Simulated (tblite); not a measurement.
**C6H9FOSi: geometry relaxation (part 2 of 4)**

The same run, continued: C6H9FOSi; GFN2-xTB geometry optimisation, gas phase (tblite 0.8.0). It belongs to a series of runs on one base structure; here: H on Si replaced by allyl.

Geometry of the input (Å):
```
C  2.0555  1.3171  -1.1850
C  2.0101  0.6051  -0.0646
C  1.7526  -0.8838  -0.0048
Si 0.1639  -1.3660  0.8793
C  -1.3316  -0.7305  0.0283
F  -1.8441  -1.5012  -0.9717
C  -1.9210  0.4406  0.3044
C  -3.1052  0.8760  -0.4411
O  -3.6560  1.9339  -0.1929
H  1.8594  0.8715  -2.1522
H  2.2607  2.3824  -1.1609
H  2.2207  1.0994  0.8913
H  1.7029  -1.2939  -1.0125
H  2.5944  -1.3643  0.4904
H  0.0870  -2.8462  0.9823
H  0.1945  -0.8412  2.2898
H  -1.5770  1.1186  1.0844
H  -3.4756  0.1888  -1.2362
```

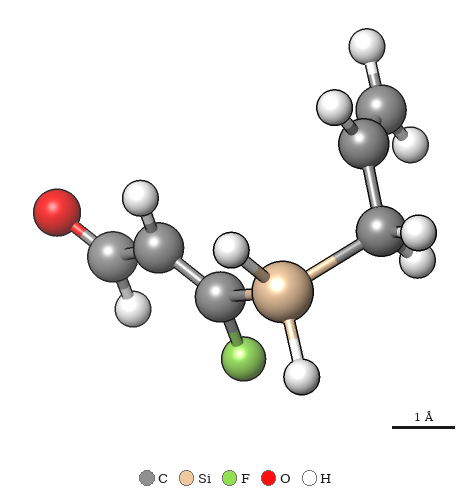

Figure 1. The geometry at step 35 of the log (ball-and-stick view, seen at a tilt).

### Trajectory as extended XYZ, continued
```
18
Properties=species:S:1:pos:R:3:forces:R:3 step=23 energy=-758.32943
C     2.0171    1.3034   -1.1639   -0.0230  -0.0040  -0.0090
C     2.0151    0.5766   -0.0615   -0.0180   0.0240   0.0090
C     1.7877   -0.8970   -0.0202    0.0100   0.0030  -0.0230
Si    0.2158   -1.3875    0.9511    0.0040   0.0060  -0.0150
C    -1.3123   -0.7010    0.0413   -0.0010   0.0130   0.0190
F    -1.7718   -1.5075   -0.9386    0.0160   0.0110  -0.0040
C    -1.9493    0.4505    0.2780   -0.0080   0.0140  -0.0060
C    -3.1286    0.9173   -0.4461   -0.0070   0.0130  -0.0070
O    -3.6934    1.9591   -0.2228    0.0060  -0.0090  -0.0040
H     1.8517    0.8612   -2.1326   -0.0120  -0.0090  -0.0150
H     2.1880    2.3662   -1.1524   -0.0040  -0.0130   0.0220
H     2.1871    1.0462    0.8973    0.0140   0.0110   0.0310
H     1.7343   -1.2833   -1.0389   -0.0110  -0.0270  -0.0270
H     2.6434   -1.3759    0.4610   -0.0100   0.0020   0.0230
H     0.0710   -2.8439    0.9559   -0.0040   0.0020   0.0200
H     0.2031   -0.8032    2.2938    0.0050  -0.0090  -0.0190
H    -1.5809    1.0943    1.0621    0.0190  -0.0180  -0.0020
H    -3.4867    0.2307   -1.2351    0.0250  -0.0110   0.0070
18
Properties=species:S:1:pos:R:3:forces:R:3 step=24 energy=-758.32972
C     2.0141    1.3023   -1.1629   -0.0250  -0.0010  -0.0060
C     2.0143    0.5753   -0.0603   -0.0120   0.0340  -0.0100
C     1.7888   -0.8986   -0.0203    0.0110   0.0070  -0.0230
Si    0.2170   -1.3876    0.9508   -0.0110   0.0100  -0.0040
C    -1.3114   -0.6993    0.0416    0.0200   0.0040   0.0210
F    -1.7692   -1.5044   -0.9395    0.0080  -0.0090  -0.0190
C    -1.9488    0.4520    0.2773   -0.0040   0.0170   0.0040
C    -3.1277    0.9179   -0.4471   -0.0270   0.0300  -0.0090
O    -3.6939    1.9592   -0.2243    0.0160  -0.0170  -0.0030
H     1.8502    0.8608   -2.1328   -0.0130  -0.0050   0.0090
H     2.1804    2.3662   -1.1506    0.0000  -0.0240   0.0210
H     2.1868    1.0449    0.8988    0.0080   0.0060   0.0190
H     1.7350   -1.2842   -1.0391   -0.0100  -0.0270  -0.0340
H     2.6443   -1.3783    0.4601   -0.0060   0.0030   0.0270
H     0.0701   -2.8438    0.9575   -0.0050   0.0030   0.0180
H     0.2076   -0.8016    2.2930    0.0020  -0.0120  -0.0220
H    -1.5807    1.0946    1.0617    0.0200  -0.0030   0.0100
H    -3.4858    0.2311   -1.2357    0.0260  -0.0170   0.0010
18
Properties=species:S:1:pos:R:3:forces:R:3 step=26 energy=-758.33029
C     2.0069    1.3005   -1.1614   -0.0200   0.0080   0.0080
C     2.0122    0.5740   -0.0582    0.0050   0.0050  -0.0260
C     1.7910   -0.9012   -0.0218   -0.0020   0.0020  -0.0110
Si    0.2186   -1.3875    0.9495   -0.0140   0.0060   0.0040
C    -1.3096   -0.6960    0.0426    0.0280  -0.0070  -0.0050
F    -1.7642   -1.4982   -0.9423    0.0050  -0.0230  -0.0200
C    -1.9473    0.4553    0.2762    0.0090   0.0060   0.0170
C    -3.1261    0.9192   -0.4493   -0.0170   0.0220   0.0000
O    -3.6945    1.9592   -0.2271    0.0070  -0.0030  -0.0050
H     1.8466    0.8598   -2.1330   -0.0190   0.0000   0.0380
H     2.1663    2.3651   -1.1460    0.0070  -0.0120   0.0070
H     2.1869    1.0431    0.9021   -0.0090  -0.0110  -0.0220
H     1.7355   -1.2874   -1.0407    0.0030  -0.0080  -0.0170
H     2.6449   -1.3825    0.4602   -0.0050   0.0140   0.0150
H     0.0682   -2.8434    0.9621   -0.0060   0.0050   0.0120
H     0.2167   -0.7994    2.2903   -0.0060  -0.0070  -0.0100
H    -1.5789    1.0954    1.0619    0.0130   0.0190   0.0220
H    -3.4820    0.2303   -1.2368    0.0210  -0.0150  -0.0060
18
Properties=species:S:1:pos:R:3:forces:R:3 step=28 energy=-758.33069
C     2.0006    1.2999   -1.1600   -0.0080   0.0110   0.0100
C     2.0111    0.5729   -0.0578    0.0050  -0.0320  -0.0050
C     1.7923   -0.9029   -0.0236   -0.0140  -0.0110  -0.0010
Si    0.2191   -1.3872    0.9486    0.0070  -0.0040  -0.0050
C    -1.3074   -0.6937    0.0423   -0.0030   0.0050  -0.0280
F    -1.7605   -1.4949   -0.9456    0.0120  -0.0030   0.0060
C    -1.9455    0.4578    0.2765    0.0100  -0.0090   0.0080
C    -3.1251    0.9205   -0.4508    0.0280  -0.0170   0.0120
O    -3.6946    1.9595   -0.2292   -0.0090   0.0120  -0.0080
H     1.8426    0.8590   -2.1310   -0.0290  -0.0030   0.0150
H     2.1569    2.3641   -1.1422    0.0100   0.0200  -0.0030
H     2.1864    1.0412    0.9029   -0.0130  -0.0160  -0.0280
H     1.7359   -1.2902   -1.0428    0.0150   0.0070   0.0070
H     2.6447   -1.3845    0.4614   -0.0080   0.0200  -0.0030
H     0.0665   -2.8427    0.9664   -0.0070   0.0040   0.0070
H     0.2229   -0.7984    2.2878   -0.0120   0.0030   0.0090
H    -1.5769    1.0972    1.0634   -0.0010   0.0070   0.0050
H    -3.4778    0.2287   -1.2379    0.0160   0.0040   0.0020
18
Properties=species:S:1:pos:R:3:forces:R:3 step=30 energy=-758.33114
C     1.9924    1.3000   -1.1575    0.0070   0.0040  -0.0040
C     2.0101    0.5695   -0.0583   -0.0120  -0.0180   0.0100
C     1.7931   -0.9060   -0.0258   -0.0100  -0.0110   0.0040
Si    0.2202   -1.3869    0.9477    0.0080  -0.0060  -0.0020
C    -1.3040   -0.6906    0.0405   -0.0120   0.0140  -0.0160
F    -1.7547   -1.4919   -0.9489    0.0070   0.0180   0.0160
C    -1.9429    0.4603    0.2774    0.0030  -0.0090  -0.0060
C    -3.1227    0.9220   -0.4517    0.0390  -0.0280   0.0090
O    -3.6949    1.9600   -0.2327    0.0020  -0.0010  -0.0060
H     1.8353    0.8577   -2.1272   -0.0370   0.0030  -0.0210
H     2.1461    2.3642   -1.1380    0.0090   0.0250  -0.0060
H     2.1844    1.0373    0.9019   -0.0040  -0.0120   0.0040
H     1.7381   -1.2930   -1.0451    0.0170   0.0030   0.0120
H     2.6446   -1.3855    0.4621    0.0010   0.0060  -0.0100
H     0.0637   -2.8416    0.9715   -0.0070  -0.0010   0.0020
H     0.2290   -0.7965    2.2858   -0.0150   0.0090   0.0160
H    -1.5748    1.0998    1.0655   -0.0090  -0.0130  -0.0130
H    -3.4718    0.2276   -1.2390    0.0140   0.0180   0.0110
18
Properties=species:S:1:pos:R:3:forces:R:3 step=32 energy=-758.33149
C     1.9861    1.3001   -1.1556    0.0080  -0.0030  -0.0140
C     2.0084    0.5662   -0.0586   -0.0190   0.0220   0.0000
C     1.7932   -0.9091   -0.0274    0.0050   0.0040   0.0050
Si    0.2213   -1.3869    0.9471   -0.0070  -0.0020   0.0160
C    -1.3010   -0.6877    0.0387    0.0140  -0.0020   0.0140
F    -1.7494   -1.4889   -0.9507   -0.0080   0.0130  -0.0050
C    -1.9407    0.4620    0.2780    0.0040   0.0000  -0.0050
C    -3.1193    0.9225   -0.4518    0.0020   0.0030  -0.0070
O    -3.6947    1.9598   -0.2360    0.0220  -0.0150   0.0040
H     1.8269    0.8571   -2.1250   -0.0330   0.0200  -0.0200
H     2.1384    2.3653   -1.1350    0.0030  -0.0070  -0.0060
H     2.1825    1.0331    0.9015    0.0050  -0.0080   0.0240
H     1.7411   -1.2952   -1.0466    0.0090  -0.0090   0.0010
H     2.6447   -1.3856    0.4622    0.0130  -0.0100  -0.0050
H     0.0609   -2.8407    0.9756   -0.0080  -0.0060  -0.0020
H     0.2323   -0.7946    2.2850   -0.0150   0.0060   0.0060
H    -1.5734    1.1009    1.0665   -0.0040  -0.0090  -0.0040
H    -3.4660    0.2280   -1.2392    0.0090   0.0030  -0.0020
18
Properties=species:S:1:pos:R:3:forces:R:3 step=33 energy=-758.33167
C     1.9837    1.3002   -1.1553    0.0010  -0.0060  -0.0120
C     2.0070    0.5652   -0.0587   -0.0140   0.0310  -0.0060
C     1.7931   -0.9103   -0.0279    0.0100   0.0110   0.0050
Si    0.2216   -1.3870    0.9471   -0.0090  -0.0010   0.0220
C    -1.2995   -0.6864    0.0381    0.0240  -0.0130   0.0220
F    -1.7474   -1.4871   -0.9515   -0.0120   0.0050  -0.0160
C    -1.9396    0.4626    0.2781    0.0070   0.0040  -0.0010
C    -3.1174    0.9225   -0.4520   -0.0150   0.0180  -0.0140
O    -3.6941    1.9594   -0.2374    0.0250  -0.0120   0.0100
H     1.8220    0.8574   -2.1248   -0.0260   0.0270  -0.0090
H     2.1356    2.3659   -1.1340    0.0010  -0.0220  -0.0070
H     2.1818    1.0310    0.9018    0.0060  -0.0050   0.0200
H     1.7428   -1.2964   -1.0471    0.0030  -0.0110  -0.0010
H     2.6449   -1.3857    0.4621    0.0150  -0.0120  -0.0030
H     0.0594   -2.8405    0.9774   -0.0070  -0.0070  -0.0030
H     0.2331   -0.7937    2.2849   -0.0150   0.0040   0.0010
H    -1.5729    1.1009    1.0668    0.0010  -0.0010   0.0070
H    -3.4630    0.2282   -1.2393    0.0050  -0.0100  -0.0140
18
Properties=species:S:1:pos:R:3:forces:R:3 step=35 energy=-758.33215
C     1.9764    1.3002   -1.1548   -0.0230  -0.0060   0.0060
C     2.0025    0.5637   -0.0590    0.0100   0.0120  -0.0080
C     1.7936   -0.9132   -0.0290    0.0110   0.0120   0.0050
Si    0.2223   -1.3876    0.9483    0.0090  -0.0060   0.0150
C    -1.2945   -0.6835    0.0369    0.0120  -0.0250   0.0200
F    -1.7424   -1.4810   -0.9550   -0.0060  -0.0060  -0.0210
C    -1.9354    0.4644    0.2784    0.0120   0.0050   0.0040
C    -3.1117    0.9225   -0.4534   -0.0210   0.0230  -0.0200
O    -3.6909    1.9582   -0.2404    0.0140   0.0100   0.0170
H     1.8061    0.8602   -2.1247   -0.0080   0.0290   0.0100
H     2.1270    2.3663   -1.1315   -0.0010  -0.0310  -0.0090
H     2.1804    1.0251    0.9038    0.0070   0.0060  -0.0070
H     1.7474   -1.3004   -1.0482   -0.0140  -0.0060   0.0060
H     2.6463   -1.3868    0.4618    0.0100  -0.0010  -0.0010
H     0.0547   -2.8405    0.9829   -0.0040  -0.0070  -0.0040
H     0.2349   -0.7906    2.2847   -0.0130   0.0010  -0.0030
H    -1.5714    1.1016    1.0684    0.0100   0.0110   0.0230
H    -3.4540    0.2279   -1.2407   -0.0060  -0.0220  -0.0330
18
Properties=species:S:1:pos:R:3:forces:R:3 step=37 energy=-758.33253
C     1.9684    1.2998   -1.1539   -0.0290  -0.0010   0.0130
C     1.9995    0.5623   -0.0592    0.0210  -0.0200   0.0040
C     1.7949   -0.9154   -0.0296    0.0020  -0.0050   0.0070
Si    0.2237   -1.3886    0.9502    0.0160  -0.0090  -0.0050
C    -1.2900   -0.6819    0.0368   -0.0190  -0.0080   0.0020
F    -1.7382   -1.4758   -0.9592    0.0120  -0.0010   0.0010
C    -1.9311    0.4662    0.2787    0.0040  -0.0020  -0.0020
C    -3.1075    0.9233   -0.4558    0.0140  -0.0050  -0.0060
O    -3.6874    1.9580   -0.2420   -0.0010   0.0130   0.0050
H     1.7921    0.8640   -2.1241   -0.0030   0.0070   0.0020
H     2.1184    2.3652   -1.1297   -0.0010   0.0000  -0.0040
H     2.1795    1.0204    0.9050    0.0120   0.0180  -0.0210
H     1.7503   -1.3042   -1.0486   -0.0240   0.0030   0.0150
H     2.6483   -1.3882    0.4612    0.0060   0.0110   0.0000
H     0.0504   -2.8407    0.9873    0.0010  -0.0060  -0.0030
H     0.2364   -0.7877    2.2845   -0.0110   0.0000   0.0030
H    -1.5698    1.1031    1.0708    0.0050  -0.0020   0.0060
H    -3.4468    0.2267   -1.2439   -0.0060   0.0060  -0.0150
18
Properties=species:S:1:pos:R:3:forces:R:3 step=38 energy=-758.33267
C     1.9650    1.2996   -1.1533   -0.0230   0.0020   0.0080
C     1.9991    0.5615   -0.0592    0.0160  -0.0210   0.0060
C     1.7955   -0.9162   -0.0296   -0.0010  -0.0110   0.0080
Si    0.2247   -1.3891    0.9508    0.0060  -0.0070  -0.0080
C    -1.2889   -0.6818    0.0370   -0.0220   0.0010  -0.0030
F    -1.7365   -1.4744   -0.9605    0.0160   0.0010   0.0090
C    -1.9297    0.4667    0.2787   -0.0010  -0.0050  -0.0050
C    -3.1062    0.9237   -0.4569    0.0240  -0.0120   0.0010
O    -3.6862    1.9583   -0.2423   -0.0010   0.0040  -0.0030
H     1.7877    0.8655   -2.1238   -0.0050  -0.0040  -0.0040
H     2.1156    2.3645   -1.1293   -0.0020   0.0130   0.0020
H     2.1795    1.0193    0.9048    0.0160   0.0200  -0.0180
H     1.7506   -1.3054   -1.0483   -0.0240   0.0040   0.0130
H     2.6494   -1.3884    0.4609    0.0080   0.0100   0.0010
H     0.0491   -2.8409    0.9884    0.0040  -0.0060  -0.0020
H     0.2365   -0.7867    2.2845   -0.0090  -0.0010   0.0030
H    -1.5693    1.1036    1.0718   -0.0010  -0.0110  -0.0050
H    -3.4449    0.2264   -1.2456   -0.0020   0.0220  -0.0020
18
Properties=species:S:1:pos:R:3:forces:R:3 step=40 energy=-758.33298
C     1.9562    1.2992   -1.1516    0.0040   0.0050  -0.0100
C     1.9991    0.5590   -0.0593   -0.0050   0.0070  -0.0020
C     1.7968   -0.9185   -0.0290   -0.0030  -0.0060   0.0100
Si    0.2266   -1.3905    0.9520   -0.0230   0.0010   0.0020
C    -1.2871   -0.6817    0.0379    0.0020   0.0060  -0.0040
F    -1.7316   -1.4716   -0.9629    0.0100  -0.0060   0.0080
C    -1.9267    0.4678    0.2785   -0.0070  -0.0080  -0.0040
C    -3.1022    0.9247   -0.4591    0.0140  -0.0030   0.0080
O    -3.6832    1.9587   -0.2433    0.0060  -0.0120  -0.0130
H     1.7773    0.8686   -2.1232   -0.0120  -0.0190  -0.0050
H     2.1097    2.3638   -1.1282   -0.0110   0.0170   0.0150
H     2.1808    1.0182    0.9035    0.0260   0.0150  -0.0050
H     1.7497   -1.3078   -1.0472   -0.0180  -0.0010   0.0030
H     2.6522   -1.3881    0.4603    0.0100  -0.0030   0.0030
H     0.0464   -2.8419    0.9908    0.0100  -0.0040  -0.0020
H     0.2356   -0.7847    2.2846   -0.0040  -0.0080  -0.0010
H    -1.5679    1.1035    1.0737   -0.0080  -0.0180  -0.0170
H    -3.4405    0.2275   -1.2491    0.0090   0.0360   0.0130
18
Properties=species:S:1:pos:R:3:forces:R:3 step=42 energy=-758.33337
C     1.9447    1.2992   -1.1502    0.0260   0.0010  -0.0180
C     1.9982    0.5564   -0.0598   -0.0200   0.0330  -0.0120
C     1.7978   -0.9216   -0.0276   -0.0030   0.0160   0.0060
Si    0.2274   -1.3926    0.9536   -0.0210   0.0050   0.0160
C    -1.2843   -0.6813    0.0384    0.0310  -0.0050  -0.0070
F    -1.7246   -1.4680   -0.9659   -0.0030  -0.0210  -0.0080
C    -1.9228    0.4684    0.2781   -0.0060  -0.0090   0.0040
C    -3.0955    0.9257   -0.4615   -0.0190   0.0210   0.0030
O    -3.6788    1.9586   -0.2457    0.0090   0.0020  -0.0050
H     1.7613    0.8718   -2.1227   -0.0150  -0.0200   0.0090
H     2.1012    2.3639   -1.1256   -0.0240  -0.0020   0.0170
H     2.1849    1.0178    0.9011    0.0290   0.0010   0.0000
H     1.7472   -1.3112   -1.0454   -0.0070  -0.0040   0.0010
H     2.6563   -1.3876    0.4602   -0.0030  -0.0130   0.0000
H     0.0435   -2.8435    0.9944    0.0140  -0.0010  -0.0020
H     0.2338   -0.7829    2.2845    0.0010  -0.0120   0.0010
H    -1.5661    1.1021    1.0753   -0.0040  -0.0060  -0.0030
H    -3.4332    0.2312   -1.2530    0.0130   0.0120  -0.0030
18
Properties=species:S:1:pos:R:3:forces:R:3 step=44 energy=-758.33392
C     1.9303    1.2994   -1.1496    0.0240  -0.0070  -0.0050
C     1.9956    0.5546   -0.0610   -0.0080   0.0170  -0.0010
C     1.7989   -0.9248   -0.0250   -0.0090   0.0300  -0.0040
Si    0.2272   -1.3953    0.9569    0.0250   0.0030   0.0110
C    -1.2786   -0.6807    0.0376    0.0180  -0.0100  -0.0180
F    -1.7148   -1.4641   -0.9710   -0.0070  -0.0250  -0.0130
C    -1.9174    0.4685    0.2778   -0.0040  -0.0080   0.0040
C    -3.0866    0.9279   -0.4646   -0.0280   0.0230  -0.0070
O    -3.6719    1.9593   -0.2495    0.0030   0.0380   0.0150
H     1.7374    0.8742   -2.1214   -0.0130  -0.0100   0.0170
H     2.0862    2.3645   -1.1202   -0.0280  -0.0160  -0.0010
H     2.1933    1.0174    0.8975    0.0220  -0.0120  -0.0030
H     1.7430   -1.3165   -1.0423    0.0060   0.0030   0.0120
H     2.6613   -1.3881    0.4601   -0.0330  -0.0030  -0.0100
H     0.0407   -2.8459    0.9997    0.0150   0.0030  -0.0030
H     0.2322   -0.7813    2.2847    0.0010  -0.0090   0.0200
H    -1.5640    1.0998    1.0774    0.0050   0.0050   0.0160
H    -3.4213    0.2373   -1.2589    0.0090  -0.0220  -0.0300
18
Properties=species:S:1:pos:R:3:forces:R:3 step=46 energy=-758.33471
C     1.9112    1.2990   -1.1488   -0.0060  -0.0120   0.0180
C     1.9916    0.5528   -0.0623    0.0250  -0.0210   0.0200
C     1.8001   -0.9276   -0.0215   -0.0150   0.0150  -0.0140
Si    0.2290   -1.3985    0.9625    0.0440   0.0080  -0.0080
C    -1.2692   -0.6799    0.0349   -0.0270   0.0030  -0.0190
F    -1.7006   -1.4604   -0.9788    0.0010  -0.0060   0.0030
C    -1.9105    0.4679    0.2774   -0.0070  -0.0030  -0.0070
C    -3.0757    0.9327   -0.4697    0.0040  -0.0070  -0.0110
O    -3.6617    1.9634   -0.2539    0.0040   0.0370   0.0210
H     1.7024    0.8760   -2.1180   -0.0090   0.0000   0.0080
H     2.0605    2.3645   -1.1122   -0.0170  -0.0070  -0.0330
H     2.2071    1.0159    0.8922    0.0080  -0.0150   0.0040
H     1.7371   -1.3237   -1.0370    0.0170   0.0170   0.0080
H     2.6664   -1.3898    0.4586   -0.0500   0.0130  -0.0100
H     0.0381   -2.8488    1.0068    0.0190   0.0100  -0.0020
H     0.2310   -0.7794    2.2868    0.0020  -0.0070   0.0390
H    -1.5613    1.0969    1.0811    0.0060  -0.0080   0.0120
H    -3.4040    0.2455   -1.2697    0.0010  -0.0170  -0.0300
18
Properties=species:S:1:pos:R:3:forces:R:3 step=47 energy=-758.33509
C     1.9017    1.2983   -1.1479   -0.0210  -0.0100   0.0220
C     1.9903    0.5517   -0.0626    0.0350  -0.0240   0.0200
C     1.8005   -0.9285   -0.0202   -0.0140   0.0010  -0.0140
Si    0.2310   -1.3997    0.9653    0.0190   0.0160  -0.0110
C    -1.2648   -0.6796    0.0334   -0.0370   0.0070  -0.0070
F    -1.6934   -1.4593   -0.9825    0.0030   0.0050   0.0100
C    -1.9076    0.4676    0.2770   -0.0080   0.0010  -0.0110
C    -3.0709    0.9354   -0.4725    0.0200  -0.0180  -0.0100
O    -3.6565    1.9662   -0.2556    0.0110   0.0130   0.0120
H     1.6852    0.8766   -2.1158   -0.0080   0.0000   0.0050
H     2.0472    2.3641   -1.1090   -0.0080   0.0000  -0.0430
H     2.2141    1.0146    0.8897    0.0040  -0.0120   0.0140
H     1.7347   -1.3267   -1.0344    0.0170   0.0210  -0.0070
H     2.6678   -1.3904    0.4575   -0.0400   0.0110   0.0000
H     0.0374   -2.8498    1.0099    0.0230   0.0140  -0.0010
H     0.2304   -0.7787    2.2888    0.0040  -0.0100   0.0370
H    -1.5601    1.0953    1.0831    0.0010  -0.0180   0.0010
H    -3.3957    0.2493   -1.2759   -0.0030   0.0040  -0.0150
```

The GFN2-xTB geometry optimisation behind this (18 atoms in its input) needed 1 s of wall time on one thread of Arm Neoverse N1, with a peak memory of 0.18 GiB. The host was shared with other jobs, which can slow a run.
